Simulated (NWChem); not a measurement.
## Single-point calculation of C$_{2}$H$_{2}$

- system: C$_{2}$H$_{2}$
- method: SVWN5/cc-pVDZ, RKS (NWChem 7.3.0)

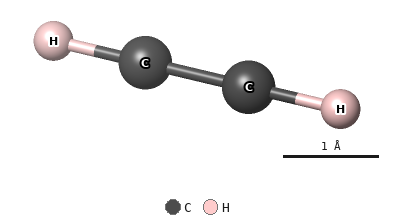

*The structure as given in the input (ball-and-stick view, seen at a tilt).*

Summary

```json
{"quantity": "outcome", "value": "converged"}
{"quantity": "total energy", "value": "−76.587925 hartree"}
{"quantity": "hardware", "value": "1 thread of AMD EPYC (Zen 5), 16 GiB of memory available, shared host"}
{"quantity": "wall time", "value": "1.2 s"}
{"quantity": "peak memory", "value": "0.11 GiB"}
```

The input
```
start input
memory 2200 mb
geometry noautosym nocenter noautoz
   C      4.329840    -1.704420    -2.064010
   C      3.469490    -1.877260    -1.249900
   H      5.095130    -1.550730    -2.788190
   H      2.704200    -2.030950    -0.525730
end
basis "ao basis" spherical bse
   * library cc-pVDZ
end
dft
   xc slater vwn_5
   grid fine
   convergence energy 1e-08
   maxiter 100
   mulliken
   print low
end
task dft energy
```

Launched with:
```bash
nwchem input.nw > input.out
```

What the program printed
```
Northwest Computational Chemistry Package (NWChem) 7.3.0
             --------------------------------------------------------

           Job information
           ---------------

    nwchem branch   = 7.3.0
    use scalapack   = T
    input           = input.nw
    prefix          = input.
    data base       = ./input.db
    status          = startup
    nproc           =        1

           Memory information
           ------------------

    heap     =     72089596 doubles =      550.0 Mbytes
    stack    =     72089601 doubles =      550.0 Mbytes
    global   =    144179200 doubles =     1100.0 Mbytes (distinct from heap & stack)
    total    =    288358397 doubles =     2200.0 Mbytes
    verify   = yes
    hardfail = no

           Directory information
           ---------------------

  0 permanent = .
  0 scratch   = .

                                NWChem Input Module
                                -------------------

 Scaling coordinates for geometry "geometry" by  1.889725989
 (inverse scale =  0.529177249)

                             Geometry "geometry" -> ""
                             -------------------------

 Output coordinates in angstroms (scale by  1.889725989 to convert to a.u.)

  No.       Tag          Charge          X              Y              Z
 ---- ---------------- ---------- -------------- -------------- --------------
    1 C                    6.0000     4.32984000    -1.70442000    -2.06401000
    2 C                    6.0000     3.46949000    -1.87726000    -1.24990000
    3 H                    1.0000     5.09513000    -1.55073000    -2.78819000
    4 H                    1.0000     2.70420000    -2.03095000    -0.52573000

      Atomic Mass
      -----------

      C                 12.000000
      H                  1.007825

 Effective nuclear repulsion energy (a.u.)      24.8454210006

            Nuclear Dipole moment (a.u.)
            ----------------------------
        X                 Y               Z
 ---------------- ---------------- ----------------
   103.1701761616   -47.3787564514   -43.8366918530

            XYZ format geometry
            -------------------
     4
 geometry
 C                     4.32984000    -1.70442000    -2.06401000
 C                     3.46949000    -1.87726000    -1.24990000
 H                     5.09513000    -1.55073000    -2.78819000
 H                     2.70420000    -2.03095000    -0.52573000

 ==============================================================================
                                internuclear distances
 ------------------------------------------------------------------------------
       center one      |      center two      | atomic units |  angstroms
 ------------------------------------------------------------------------------
    2 C                |   1 C                |     2.26204  |     1.19702
    3 H                |   1 C                |     2.01212  |     1.06477
    4 H                |   2 C                |     2.01210  |     1.06476
 ------------------------------------------------------------------------------
                         number of included internuclear distances:          3
 ==============================================================================

 ==============================================================================
                                 internuclear angles
 ------------------------------------------------------------------------------
        center 1       |       center 2       |       center 3       |  degrees
 ------------------------------------------------------------------------------
    2 C                |   1 C                |   3 H                |   180.00
    1 C                |   2 C                |   4 H                |   180.00
 ------------------------------------------------------------------------------
                            number of included internuclear angles:          2
 ==============================================================================

 Summary of "ao basis" -> "" (spherical)
 ------------------------------------------------------------------------------
       Tag                 Description            Shells   Functions and Types
 ---------------- ------------------------------  ------  ---------------------
 *                          cc-pVDZ                   on all atoms

                                 NWChem DFT Module
                                 -----------------

                      Basis "ao basis" -> "ao basis" (spherical)
                      -----
  [basis functions not shown]

 Summary of "ao basis" -> "ao basis" (spherical)
 ------------------------------------------------------------------------------
       Tag                 Description            Shells   Functions and Types
 ---------------- ------------------------------  ------  ---------------------
 C                          cc-pVDZ                  6       14   3s2p1d
 H                          cc-pVDZ                  3        5   2s1p

  Caching 1-el integrals
   Time after variat. SCF:      0.1

     ---------------------------------------------
      Total Density - Mulliken Population Analysis
     ---------------------------------------------

    Atom       Charge   Shell Charges
 -----------   ------   -------------------------------------------------------
    1 C    6     6.10   2.00  0.74  0.65  1.93  0.74  0.04
    2 C    6     6.10   2.00  0.74  0.65  1.93  0.74  0.04
    3 H    1     0.90   0.63  0.24  0.03
    4 H    1     0.90   0.63  0.24  0.03
   Time prior to 1st pass:      0.1

           Memory utilization after 1st SCF pass:
           Heap Space remaining (MW):       37.84            37844780
          Stack Space remaining (MW):       72.09            72089244

   convergence    iter        energy       DeltaE   RMS-Dens  Diis-err    time
 ---------------- ----- ----------------- --------- --------- ---------  ------
 d= 0,ls=0.0,diis     1    -76.5625906551 -1.01D+02  1.17D-02  3.13D-01     0.2
 d= 0,ls=0.0,diis     2    -76.5852608597 -2.27D-02  3.94D-03  1.85D-02     0.3
 d= 0,ls=0.0,diis     3    -76.5870006761 -1.74D-03  1.57D-03  6.42D-03     0.4
 d= 0,ls=0.0,diis     4    -76.5878800354 -8.79D-04  3.03D-04  2.84D-04     0.5
 d= 0,ls=0.0,diis     5    -76.5879254578 -4.54D-05  1.13D-05  1.68D-07     0.5
 d= 0,ls=0.0,diis     6    -76.5879254753 -1.75D-08  5.37D-06  5.15D-08     0.6
 d= 0,ls=0.0,diis     7    -76.5879254770 -1.65D-09  2.54D-06  3.91D-08     0.7

         Total DFT energy =      -76.587925476954
      One electron energy =     -152.073364824024
           Coulomb energy =       61.390786160351
    Exchange-Corr. energy =      -10.750767813855
 Nuclear repulsion energy =       24.845421000573

 Numeric. integr. density =       13.999999937321

     Total iterative time =      0.6s

     ---------------------------------------------
      Total Density - Mulliken Population Analysis
     ---------------------------------------------

    Atom       Charge   Shell Charges
 -----------   ------   -------------------------------------------------------
    1 C    6     6.03   2.02  0.65  0.62  2.05  0.67  0.02
    2 C    6     6.03   2.02  0.65  0.62  2.05  0.67  0.02
    3 H    1     0.97   0.71  0.23  0.03
    4 H    1     0.97   0.71  0.23  0.03

     -------------------------------------------
      Total Density - Lowdin Population Analysis
     -------------------------------------------

    Atom       Charge   Shell Charges
 -----------   ------   -------------------------------------------------------
    1 C    6     6.03   1.86  0.61  0.44  1.82  1.20  0.10
    2 C    6     6.03   1.86  0.61  0.44  1.82  1.20  0.10
    3 H    1     0.97   0.59  0.29  0.09
    4 H    1     0.97   0.59  0.29  0.09

 Task  times  cpu:        0.7s     wall:        0.7s
 Total times  cpu:        0.7s     wall:        0.7s
```
